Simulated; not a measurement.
# Y on Rh(111): the work function

The potential energy of an electron, averaged over planes parallel to the surface, for a clean slab of Rh(111) and one with Y on its upper face (PBE). Zero is each slab's Fermi level.

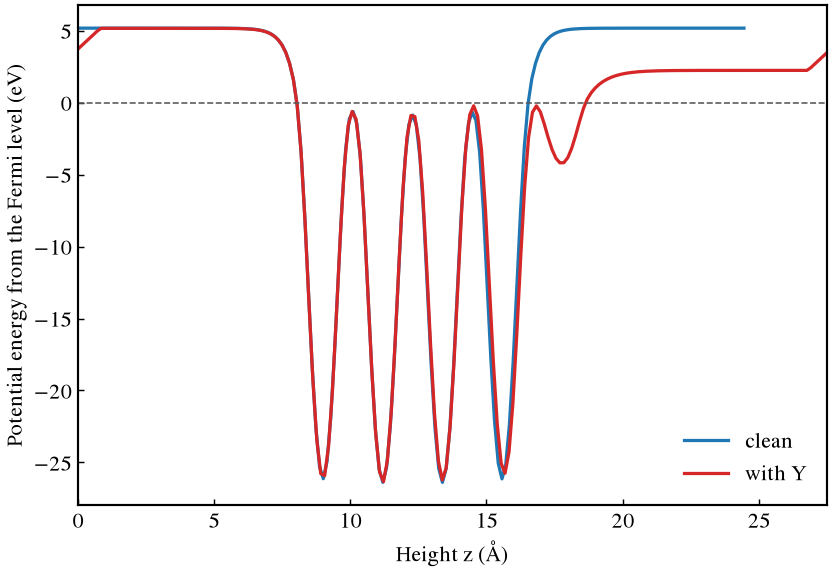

There is one Y atom to 25.0 Å² of surface. Y lowers the work function of the covered face from 5.17 to 2.23 eV; the bare lower face of the same slab stays at 5.16 eV. A drop means that the layer carries a dipole with its positive end outwards, of 0.41 e Å for each adsorbate. The slopes at the cell's edges are the counter-step of the dipole correction.

Unless a measurement is named, the values are calculated.

What the underlying runs cost (PBE, cutoff 420 eV), all on 4 threads of Arm Neoverse V1, shared host:

| run | formula | atoms | k-mesh | wall time |
| --- | --- | --- | --- | --- |
| relaxation of atoms | Rh | 4 | 12×12×1 | 9.2 s |
| relaxation of atoms and DOS | YRh16 | 17 | 6×6×1 | 4.5 min |
